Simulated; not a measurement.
**The 1T-SnSe2 bilayer (AA) under a gate**

Wanted: Fermi level and gate voltage of the 1T-SnSe2 bilayer (AA) as it is charged.

Program: an electronic-structure code. Level of theory: plane-wave DFT, PBE-D3(BJ), built-in PAW, in the first sound run; inputs show where later runs differ. Results are calculated unless marked as measured.

### 1. Starting point

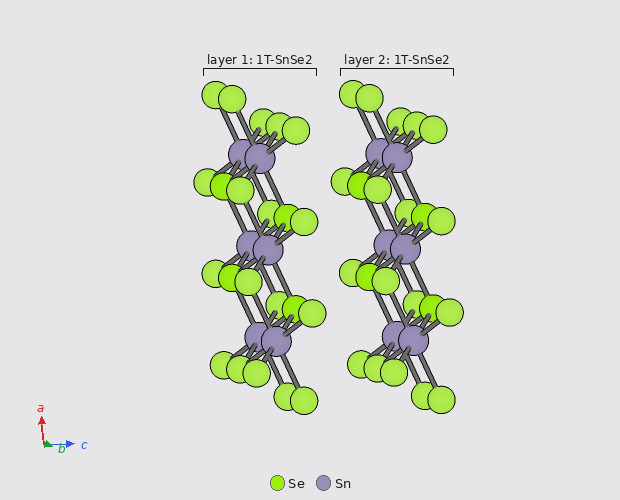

The cell as given, from the side, with the c axis across the page (selenium green, tin purple). 2×1×1 cells are drawn. Some periodic images of atoms are drawn too.

The cell holds 6 atoms: 4 Se and 2 Sn. Its edges and angles: a = 3.870 Å, b = 3.870 Å, c = 45.621 Å, α = 90.0°, β = 90.0°, γ = 120.0°. Regions: layer 1: 1T-SnSe2, 3 atoms (2 Se and 1 Sn); layer 2: 1T-SnSe2, 3 atoms (2 Se and 1 Sn). Vacuum lies along c.

Structure file:

```cif
data_structure
_symmetry_space_group_name_H-M 'P 1'
_symmetry_Int_Tables_number 1
_cell_length_a 3.8700
_cell_length_b 3.8700
_cell_length_c 45.6210
_cell_angle_alpha 90.000
_cell_angle_beta 90.000
_cell_angle_gamma 120.000
_cell_volume 591.72
loop_
_atom_site_label
_atom_site_type_symbol
_atom_site_fract_x
_atom_site_fract_y
_atom_site_fract_z
_atom_site_occupancy
Se1 Se 0.66667 0.33333 0.41976 1
Sn2 Sn 0.00000 0.00000 0.44289 1
Se3 Se 0.33333 0.66667 0.46602 1
Se4 Se 0.66667 0.33333 0.53398 1
Sn5 Sn 0.00000 0.00000 0.55711 1
Se6 Se 0.33333 0.66667 0.58024 1
```

### 2. Relaxation

The starting cell is a guess, so the in-plane lattice and the atoms are relaxed first, with the slab cut off from its images along the normal.

Input file input.yaml:

```yaml
crystal:
  lattice:
    - [3.87, 0.0, 0.0]
    - [-1.935, 3.3515183126, 0.0]
    - [0.0, 0.0, 45.6209780866]
  atoms:
    - { symbol: Se, position: [0.6666666667, 0.3333333333, 0.4197630301] }
    - { symbol: Sn, position: [0.0, 0.0, 0.4428937162] }
    - { symbol: Se, position: [0.3333333333, 0.6666666667, 0.4660244022] }
    - { symbol: Se, position: [0.6666666667, 0.3333333333, 0.5339755978] }
    - { symbol: Sn, position: [0.0, 0.0, 0.5571062838] }
    - { symbol: Se, position: [0.3333333333, 0.6666666667, 0.5802369699] }
  periodic: [true, true, false]
kpoints:
  mp_grid: { grid: [12, 12, 1] }
hamiltonian:
  xc: pbe
  dispersion: d3bj
scf:
  occupations: { method: fermi_dirac, width: 0.05 }
  convergence: { dr2_threshold: 1.0e-09 }
relax:
  f_tol: 0.004
  max_steps: 90
  cell: {}
output:
  write_potential: true
  write_density: true
  volumetric_format: npy
```

Run with:

```sh
$ dft run input.yaml --threads 4 --pin off --max-ram 16384MiB --backend cpu --events-out ev --progress --plain --runs-dir out
```

Numbers of over 12 decimals in the logs are rounded to 6 here.

Log:

```text
Warning: relax.cell: scf.convergence.dr2_threshold = 1e-9 eV is looser than the 1.99989145901e-10 eV advised for a relaxation that steers and ends on the stress (1e-10 eV for each atom of the cell: 6, times the square of relax.cell.stress_2d_tol = 0.05 N/m over 17.3 Å (the atoms' height at the walk's start and 5 Å past either face), 2.887e-2 GPa, over a crystal's default 0.05). What an SCF threshold leaves in a stress goes as its square root, and in the free energy as the threshold itself, and one threshold admits the most on a small cell: [figures from the program's tests cut] Set scf.convergence.dr2_threshold to 1.99989145901e-10 eV or tighter. [rest of the remark cut]
Engine: dft, aarch64-unknown-linux-gnu
Pseudopotentials: kind: paw
Pseudopotential: Se, paw, valence charge 16, recommended cutoff 420 eV (normal), Se.paw
Pseudopotential: Sn, paw, valence charge 14, recommended cutoff 420 eV (normal), Sn.paw
Functional definition: PBE
  parameter kappa = 0.804
  parameter beta = 0.066725
  exchange = pbe_x(kappa = kappa, mu = beta*pi^2/3)
  correlation = pbe_c(beta = beta)
Crystal: 6 atoms, lattice volume = 591.721 Å³
Basis set: ecut = 420 eV, 11673 PW (Γ), exchange–correlation on 54×54×640 points (8 copies of the dense FFT grid, shifted against one another)
Bands: 56, of which v1, the nominal top of the filled ones, is band 46 counted from 1 (45 counted from 0)
Symmetry: 12 space group operations
Space group: P-3m1 (ITA 164), of the structure as read, at distance tolerance 8.4e-5 Å
k-points: 19 of 144
Non-local potential: Se, projectors of the file, l = 0: 2, l = 1: 2, l = 2: 3, l = 3: 1
Non-local potential: Sn, projectors of the file, l = 0: 2, l = 1: 2, l = 2: 2, l = 3: 2
PAW form: soft (Blöchl's): semilocal exchange-correlation on the pseudo side does not see the compensation charge
PAW one-centre angular grid: Se, 590 points (default); XC on 64 Gauss nodes
PAW one-centre angular grid: Sn, 590 points (default); XC on 64 Gauss nodes
Initial density: superposition of atomic densities (neutral atoms: chi_scale 0, normalization atom), corrected by the library's trained network
Initial wavefunctions: pseudopotential atomic-orbital guess
Functional: x = pbe(κ = 0.804, μ = 0.219515), c = pbe(β = 0.066725)
SCF iter   1: F=—  HF=-33922.988710 eV  |F-HF|=—  |Δ(HF+E_count)|=         —  Δρ=1.99e-3  dr2=6.33e-2  ethr=1.77e-3  ⟨swp⟩=14.5  Hψ=6514  notcnv=0  defer=21
preconditioner: auto → LDOS  [insulator: Δε(μ)=0.368 eV  Ē_g=17.060 eV  σ=0.050 eV  W_gap=0.87  n_scr=94 (ndim 8)  ℏωp=11.0 eV  f_vac=0.760  D(μ)=0.07/eV (n_scr^D=2)  ε∞_Penn≈1.4  β→1.0]
SCF iter   2: F=—  HF=-33923.006901 eV  |F-HF|=—  |Δ(HF+E_count)|=   1.82e-2  Δρ=2.11e-3  dr2=1.60e-1  ethr=6.88e-5  ⟨swp⟩=5.2  Hψ=3178  notcnv=0  defer=67
preconditioner: auto → Resta (q_TF=auto, 2.001 Å⁻¹)  ε∞=1.4  [insulator: Δε(μ)=0.389 eV  Ē_g=17.052 eV  σ=0.050 eV  W_gap=0.90  n_scr=94 (ndim 8)  ℏωp=11.0 eV  f_vac=0.761  D(μ)=0.05/eV (n_scr^D=0)  ε∞_Penn≈1.4  vacuum switching on, ρ_ref=2.1e-2 e/Å³  β→0.5]
SCF iter   3: F=—  HF=-33922.975218 eV  |F-HF|=—  |Δ(HF+E_count)|=   3.17e-2  Δρ=3.74e-4  dr2=3.34e-3  ethr=6.88e-5  ⟨swp⟩=4.1  Hψ=2067  notcnv=0  defer=67
SCF iter   4: F=—  HF=-33922.975023 eV  |F-HF|=—  |Δ(HF+E_count)|=   1.95e-4  Δρ=1.75e-4  dr2=2.63e-4  ethr=3.64e-6  ⟨swp⟩=3.4  Hψ=1861  notcnv=0  defer=67
SCF iter   5: F=—  HF=-33922.975099 eV  |F-HF|=—  |Δ(HF+E_count)|=   7.62e-5  Δρ=6.23e-5  dr2=1.57e-5  ethr=2.86e-7  ⟨swp⟩=3.5  Hψ=1955  notcnv=0  defer=67
SCF iter   6: F=—  HF=-33922.975113 eV  |F-HF|=—  |Δ(HF+E_count)|=   1.42e-5  Δρ=1.56e-5  dr2=1.22e-6  ethr=1.71e-8  ⟨swp⟩=3.2  Hψ=2211  notcnv=0  defer=67
SCF iter   7: F=—  HF=-33922.975168 eV  |F-HF|=—  |Δ(HF+E_count)|=   5.49e-5  Δρ=3.73e-6  dr2=8.45e-8  ethr=1.33e-9  ⟨swp⟩=3.2  Hψ=2110  notcnv=0  defer=67
SCF iter   8: F=—  HF=-33922.975168 eV  |F-HF|=—  |Δ(HF+E_count)|=   6.84e-8  Δρ=1.72e-6  dr2=2.12e-8  ethr=9.18e-11  ⟨swp⟩=3.1  Hψ=2251  notcnv=0  defer=67
SCF iter   9: F=—  HF=-33922.975168 eV  |F-HF|=—  |Δ(HF+E_count)|=   9.19e-9  Δρ=4.64e-7  dr2=1.33e-9  ethr=2.31e-11  ⟨swp⟩=3.5  Hψ=2309  notcnv=0  defer=67
SCF iter  10: F=-33922.975168 eV  HF=-33922.975168 eV  |F-HF|=3.35e-10  |Δ(HF+E_count)|=   1.71e-9  Δρ=1.31e-7  dr2=9.08e-11  ethr=1.09e-12  ⟨swp⟩=12.4  Hψ=7913  notcnv=0
SCF 1 converged in 10 iterations: F = -33922.975168 eV  dr2 = 9.08e-11
  greatest PAW one-centre occupation: 1.000 electrons in one spin orbital (limit 2), on the Se atom at site 3 (counted from 0), in its partial waves of l = 2
relax step   1: F+E_penalty+E_count = -33922.97516820 eV  Δ(F+E_penalty+E_count) = +0.000e0 eV  max|allowed force component| = 5.184e0 eV/Å  Δτ_max = 0.0000 Å  P = +35.888 N/m  Ω = 591.721 Å³  fix = [c, alpha, beta]  reactions: c +0.000 N/m  (10 SCF iters, accepted)
Crystal: 6 atoms, lattice volume = 608.603 Å³
Basis set: ecut = 420 eV, 12057 PW (Γ), exchange–correlation on 54×54×640 points (8 copies of the dense FFT grid, shifted against one another)
Initial density: handed on by an earlier stage of this run
Initial wavefunctions: those handed on with the density
iter 1 solved again at ethr=1.74e-4 eV; its pass at ethr=3.10e-3 eV (dr2=1.60e-1 eV) is discarded
SCF iter   1: F=—  HF=-33926.686607 eV  |F-HF|=—  |Δ(HF+E_count)|=         —  Δρ=4.85e-3  dr2=1.58e-1  ethr=1.74e-4  ⟨swp⟩=4.3  Hψ=6515  notcnv=0
preconditioner: auto → Resta (q_TF=auto, 1.991 Å⁻¹)  ε∞=1.7  [insulator: Δε(μ)=0.370 eV  Ē_g=10.393 eV  σ=0.050 eV  W_gap=0.91  n_scr=94 (ndim 8)  ℏωp=8.5 eV  f_vac=0.754  D(μ)=0.05/eV (n_scr^D=0)  ε∞_Penn≈1.7  vacuum switching on, ρ_ref=7.8e-3 e/Å³]
SCF iter   2: F=—  HF=-33926.647618 eV  |F-HF|=—  |Δ(HF+E_count)|=   3.90e-2  Δρ=2.27e-3  dr2=2.02e-2  ethr=1.72e-4  ⟨swp⟩=4.4  Hψ=2048  notcnv=0  defer=6
SCF iter   3: F=—  HF=-33926.647637 eV  |F-HF|=—  |Δ(HF+E_count)|=   1.88e-5  Δρ=1.02e-3  dr2=2.28e-2  ethr=2.20e-5  ⟨swp⟩=3.9  Hψ=2347  notcnv=0  defer=7
SCF iter   4: F=—  HF=-33926.645593 eV  |F-HF|=—  |Δ(HF+E_count)|=   2.04e-3  Δρ=4.98e-4  dr2=4.45e-3  ethr=2.20e-5  ⟨swp⟩=3.1  Hψ=1502  notcnv=0  defer=8
SCF iter   5: F=—  HF=-33926.645384 eV  |F-HF|=—  |Δ(HF+E_count)|=   2.09e-4  Δρ=1.61e-4  dr2=1.95e-4  ethr=4.83e-6  ⟨swp⟩=3.1  Hψ=1663  notcnv=0  defer=8
SCF iter   6: F=—  HF=-33926.645429 eV  |F-HF|=—  |Δ(HF+E_count)|=   4.58e-5  Δρ=4.52e-5  dr2=1.64e-5  ethr=2.12e-7  ⟨swp⟩=3.4  Hψ=2081  notcnv=0  defer=8
SCF iter   7: F=—  HF=-33926.645435 eV  |F-HF|=—  |Δ(HF+E_count)|=   5.89e-6  Δρ=1.15e-5  dr2=8.16e-7  ethr=1.78e-8  ⟨swp⟩=3.7  Hψ=2372  notcnv=0  defer=8
[...]
SCF iter   8: F=—  HF=-33928.158711 eV  |F-HF|=—  |Δ(HF+E_count)|=   2.79e-7  Δρ=2.29e-6  dr2=7.02e-8  ethr=4.21e-10  ⟨swp⟩=2.9  Hψ=2145  notcnv=0  defer=10
SCF iter   9: F=—  HF=-33928.158711 eV  |F-HF|=—  |Δ(HF+E_count)|=   4.69e-9  Δρ=6.78e-7  dr2=4.08e-9  ethr=7.63e-11  ⟨swp⟩=4.0  Hψ=2465  notcnv=0  defer=10
SCF iter  10: F=-33928.158711 eV  HF=-33928.158711 eV  |F-HF|=1.42e-9  |Δ(HF+E_count)|=   4.09e-9  Δρ=1.70e-7  dr2=1.56e-10  ethr=1.09e-12  ⟨swp⟩=11.4  Hψ=7209  notcnv=0
SCF 3 converged in 10 iterations: F = -33928.158711 eV  dr2 = 1.56e-10
relax step   3: F+E_penalty+E_count = -33928.15871141 eV  Δ(F+E_penalty+E_count) = -1.513e0 eV  max|allowed force component| = 1.177e0 eV/Å  Δτ_max = 0.1945 Å  P = +3.280 N/m  Ω = 604.908 Å³  energy of the carried Pulay correction = -1.358e-3 eV  fix = [c, alpha, beta]  reactions: c +0.000 N/m  (10 SCF iters, accepted)
[...]
relax step   4: F+E_penalty+E_count = -33928.45787817 eV  Δ(F+E_penalty+E_count) = -2.992e-1 eV  max|allowed force component| = 1.690e-1 eV/Å  Δτ_max = 0.1941 Å  P = +0.449 N/m  Ω = 596.402 Å³  energy of the carried Pulay correction = -4.855e-4 eV  fix = [c, alpha, beta]  reactions: c +0.000 N/m  (9 SCF iters, accepted)
[...]
relax step   5: F+E_penalty+E_count = -33928.52795466 eV  Δ(F+E_penalty+E_count) = -7.008e-2 eV  max|allowed force component| = 8.181e-2 eV/Å  Δτ_max = 0.1943 Å  P = -0.977 N/m  Ω = 593.357 Å³  energy of the carried Pulay correction = -1.701e-4 eV  fix = [c, alpha, beta]  reactions: c -0.000 N/m  (10 SCF iters, accepted)
[...]
relax step   6: F+E_penalty+E_count = -33928.54534975 eV  Δ(F+E_penalty+E_count) = -1.740e-2 eV  max|allowed force component| = 9.144e-2 eV/Å  Δτ_max = 0.1034 Å  P = -0.567 N/m  Ω = 585.461 Å³  energy of the carried Pulay correction = +6.555e-4 eV  fix = [c, alpha, beta]  reactions: c -0.000 N/m  (9 SCF iters, accepted)
[...]
relax step   7: F+E_penalty+E_count = -33928.54943431 eV  Δ(F+E_penalty+E_count) = -4.085e-3 eV  max|allowed force component| = 1.404e-2 eV/Å  Δτ_max = 0.0505 Å  P = -0.040 N/m  Ω = 580.960 Å³  energy of the carried Pulay correction = +1.131e-3 eV  fix = [c, alpha, beta]  reactions: c -0.000 N/m  (9 SCF iters, accepted)
[...]
relax step   8: F+E_penalty+E_count = -33928.54946135 eV  Δ(F+E_penalty+E_count) = -2.704e-5 eV  max|allowed force component| = 1.622e-3 eV/Å  Δτ_max = 0.0024 Å  P = -0.011 N/m  Ω = 580.987 Å³  energy of the carried Pulay correction = +1.128e-3 eV  fix = [c, alpha, beta]  reactions: c -0.000 N/m  (6 SCF iters, accepted)
Initial wavefunctions: pseudopotential atomic-orbital guess (no wavefunctions were taken with the density)
iter 1 solved again at ethr=5.18e-7 eV; its pass at ethr=3.10e-3 eV (dr2=4.76e-4 eV) is discarded
SCF iter   1: F=—  HF=-33928.548853 eV  |F-HF|=—  |Δ(HF+E_count)|=         —  Δρ=9.00e-6  dr2=1.01e-7  ethr=5.18e-7  ⟨swp⟩=5.8  Hψ=9590  notcnv=0
eigensolver tolerance schedule: the retry pair's looser diagonalisation over-reported the residual by 4699.47 of it (diagonalisation noise at 3.66 of the residual, at the tolerance the schedule requests for it); recorded, not acted on — ethr = c·dr2/N_el stays at c = 1.0e-1
SCF iter   2: F=—  HF=-33928.548874 eV  |F-HF|=—  |Δ(HF+E_count)|=   2.16e-5  Δρ=4.69e-6  dr2=4.80e-8  ethr=1.10e-10  ⟨swp⟩=5.1  Hψ=3443  notcnv=0
SCF iter   3: F=—  HF=-33928.548874 eV  |F-HF|=—  |Δ(HF+E_count)|=   4.19e-8  Δρ=2.15e-6  dr2=1.15e-8  ethr=5.22e-11  ⟨swp⟩=2.7  Hψ=1641  notcnv=0
SCF iter   4: F=—  HF=-33928.548874 eV  |F-HF|=—  |Δ(HF+E_count)|=   1.17e-8  Δρ=6.80e-7  dr2=6.75e-9  ethr=1.25e-11  ⟨swp⟩=3.0  Hψ=1576  notcnv=0
SCF iter   5: F=—  HF=-33928.548874 eV  |F-HF|=—  |Δ(HF+E_count)|=  4.95e-10  Δρ=4.64e-7  dr2=8.28e-9  ethr=7.34e-12  ⟨swp⟩=2.5  Hψ=1360  notcnv=0
SCF iter   6: F=-33928.548874 eV  HF=-33928.548874 eV  |F-HF|=2.62e-10  |Δ(HF+E_count)|=  3.27e-10  Δρ=1.32e-7  dr2=5.57e-10  ethr=1.09e-12  ⟨swp⟩=13.2  Hψ=7726  notcnv=0
SCF 9 converged in 6 iterations: F = -33928.548874 eV  dr2 = 5.57e-10
relax step   9: F+E_penalty+E_count = -33928.54887433 eV  Δ(F+E_penalty+E_count) = +5.870e-4 eV  max|allowed force component| = 1.819e-3 eV/Å  Δτ_max = 0.0000 Å  P = -0.047 N/m  Ω = 580.987 Å³  fix = [c, alpha, beta]  reactions: c -0.000 N/m  stress off target by 4.73e-2 N/m on what of the cell is left free  SCF on the basis re-selected at this cell (its energy is not comparable with the rows above)  (6 SCF iters)
basis re-selected at this cell: Δ(F+E_penalty+E_count) = +5.870e-4 eV, ΔP = -0.037 N/m vs the last step (what re-selecting the basis moved, of the pressure what is left beyond the Pulay correction that the steps carried, after the strain that the cell walked since its last selection, with what the two solves' SCF thresholds leave and, on support functions, any second-order correction that the steps lacked; it is no m [...]
SCF converged after 6 iterations
Free energy (F): -33928.548874 eV
Harris-Foulkes:  -33928.548874 eV  (|F-HF|=2.62e-10)
Internal energy: -33928.548757 eV  (E = F + TS)
E sigma→0 (E₀):  -33928.548816 eV
Entropy (-TS):   -0.000118 eV (-0.020 meV/atom)
Fermi energy:    -5.574236 eV
--- Per-component energies (eV) ---
  E_band       = -3001.109601
  E_kinetic    = 848.156492
  E_local      = -468257.174183  (includes V_loc(G=0)·N_el)
  E_nonlocal   = -2444.745681
  E_hartree    = 233641.993350
  E_xc         = -1178.876563
  E_vxc        = -581.553295  (∫ρ·V_xc dr)
  E_paw        = -15927.426681  (= ΣΔE_a)
  E_vpaw       = 150.231200  (= ΣTr[D̂ρ^β])
  E_aug_tail   = -0.002421  (compensation charges beyond the density's cutoff)
  E_ewald      = 219391.364985
  E_disp       = -1.838053  (pairwise vdW)
  E_smearing   = -0.000118  (= −TS)
  E_closure    = 0.000000  (closes the sum)
  Σ components = -33928.548874   (vs F -33928.548874, Δ=0.00e0)
--- Forces (eV/Å), atoms counted from 1 ---
  atom   1  Se     0.00000000    -0.00000000    -0.00093801
  atom   2  Sn    -0.00000000     0.00000000    -0.00022558
  atom   3  Se    -0.00000000     0.00000000     0.00181897
  atom   4  Se     0.00000000    -0.00000000    -0.00181897
  atom   5  Sn     0.00000000    -0.00000000     0.00022558
  atom   6  Se    -0.00000000     0.00000000     0.00093801
  max |Σ_I F_I| component: 1.04e-17 eV/Å
--- 2D stress c σ (N/m, compression-positive) ---
       -0.047347       0.000000      -0.000000
        0.000000      -0.047347      -0.000000
       -0.000000      -0.000000      -0.000000
  P = ½ c Tr σ = -0.0473 N/m
--- Band table (eV; the first three rows and the last of 19) ---
  k-point 0: bands = [... 42 lower, -6.1574, -6.1574, -6.0382, -6.0382, -4.6735, -3.7886, -2.9089, -2.7978, ... 6 higher]
  k-point 1: bands = [... 42 lower, -6.4315, -6.2605, -6.1086, -5.9652, -4.1750, -3.6612, -2.4899, -2.3979, ... 6 higher]
  k-point 2: bands = [... 42 lower, -7.0788, -6.2253, -6.1383, -5.9402, -3.9310, -3.6326, -2.2097, -1.8405, ... 6 higher]
  k-point 18: bands = [... 42 lower, -7.2738, -7.2738, -6.4872, -6.4872, -4.6056, -3.8656, -1.1573, -1.1573, ... 6 higher]
  the weakly bound empty levels are not read free of the cell's end (no_gap_told)
--- Relaxed structure (8 steps of the walk, 8 accepted, 1 SCFs on fresh bases) ---
  F+E_penalty+E_count = -33928.54887433 eV   max|allowed force component| = 1.819e-3 eV/Å   (the final SCF, on the basis selected at the relaxed cell)
  cell:  # Å, volume = 580.9872 Å³
    - [3.834738, 0.0, 0]
    - [-1.917369, 3.320980, 0]
    - [0, 0, 45.6209780866]
  atoms:
    - { symbol: Se, position: [0.666667, 0.333333, 0.399346] }
    - { symbol: Sn, position: [-2.157897599365802e-18, -4.3157951987316064e-18, 0.434326] }
    - { symbol: Se, position: [0.333333, 0.666667, 0.469332] }
    - { symbol: Se, position: [0.666667, 0.333333, 0.530668] }
    - { symbol: Sn, position: [2.1578975993658036e-18, 4.315795198731607e-18, 0.565674] }
    - { symbol: Se, position: [0.333333, 0.666667, 0.600654] }
```

It took 85 s on 4 threads of Arm Neoverse V1, shared host; peak memory 1.4 GiB; 5.5 min of CPU time.

The steps of the relaxation:

```csv
step,energy less that of the first step (eV),largest force component (eV/Å),volume (Å³)
1,0.0000,5.1836,591.72
2,-3.6703,2.9305,608.60
3,-5.1835,1.1771,604.91
4,-5.4827,0.1690,596.40
5,-5.5528,0.0818,593.36
6,-5.5702,0.0914,585.46
7,-5.5743,0.0140,580.96
8,-5.5743,0.0016,580.99
9*,-5.5737,0.0018,580.99
```

Relaxation steps marked * repeat the geometry before them on a plane-wave basis chosen anew for their cell, so energy and pressure can jump there.

The run keeps the 12 symmetry operations that it works with, so distortions that break them were not tested.

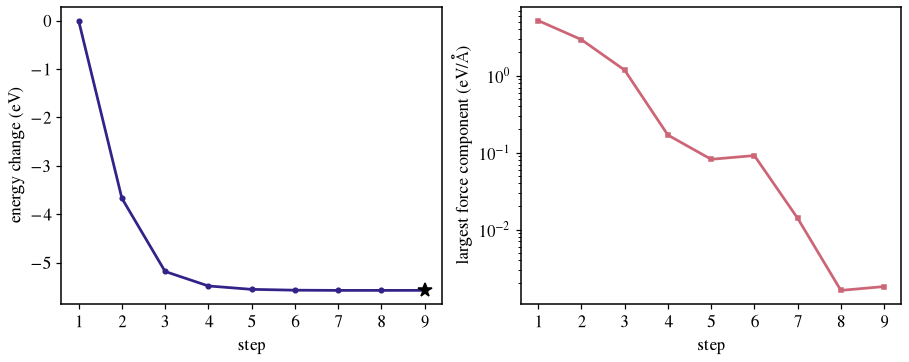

Energy and largest force along the relaxation. Stars mark steps on a basis chosen anew.

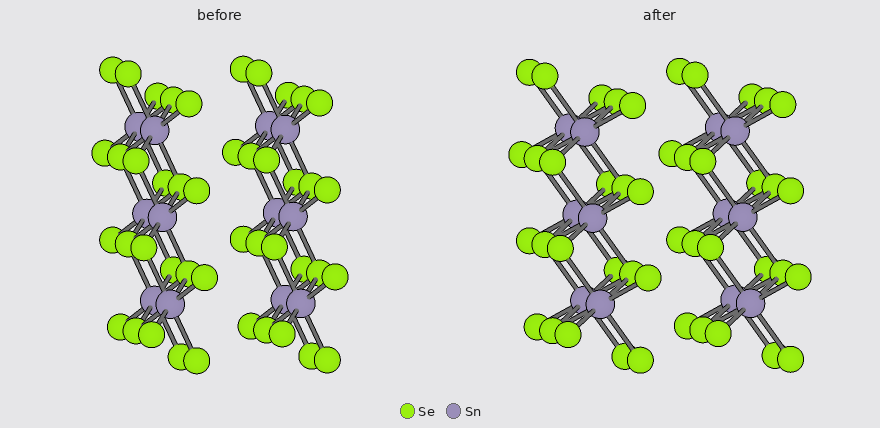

Before and after, at one scale.

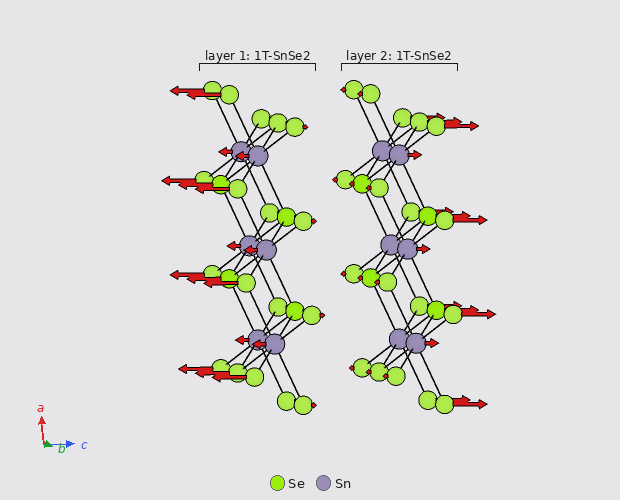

Displacements in the relaxation, exaggerated, measured against the changing cell; the longest in the cell stands for 0.93 Å. 2×1×1 cells are drawn. Some periodic images of atoms are drawn too.

```csv
cell as run,before,after,change
a (Å),3.870,3.835,-0.9 %
b (Å),3.870,3.835,-0.9 %
```

The atoms that moved most (Å, along periodic axes as changes of fractional coordinates times the final cell, across vacuum about the mean position):

```csv
atom,dx,dy,dz,length
Se1,0.000,0.000,-0.931,0.931
Se6,0.000,0.000,0.931,0.931
Sn5,0.000,0.000,0.391,0.391
Sn2,0.000,0.000,-0.391,0.391
Se3,0.000,0.000,0.151,0.151
Se4,0.000,0.000,-0.151,0.151
```

The relaxed structure:

```xyz
6
Lattice="3.8347 0.0000 0.0000 -1.9174 3.3210 0.0000 0.0000 0.0000 45.6210" Properties=species:S:1:pos:R:3
Se    1.9174    1.1070   18.2186
Sn    0.0000    0.0000   19.8144
Se    0.0000    2.2140   21.4114
Se    1.9174    1.1070   24.2096
Sn    0.0000    0.0000   25.8066
Se    0.0000    2.2140   27.4024
```

This step gave:

* energy at zero smearing: -33928.5488 eV

The lattice constant a goes from 3.870 to 3.835 Å.

(Continued in part 2 of 3.)

[Logs are printed without paths, hosts, clocks, repeated set-up lines and the standing remarks that a program may print on its own settings, such as how far it seeks lower states.]

[Hosts, paths, dates, database ids (printed as entryN), source tags and the programs' standing remarks are cut or masked in the printed files.]

[Maps of the electrostatic potential energy from the program leave out the sawtooth potential of an applied field or a dipole correction, so their vacuum need not be flat; planar profiles and work functions include it.]
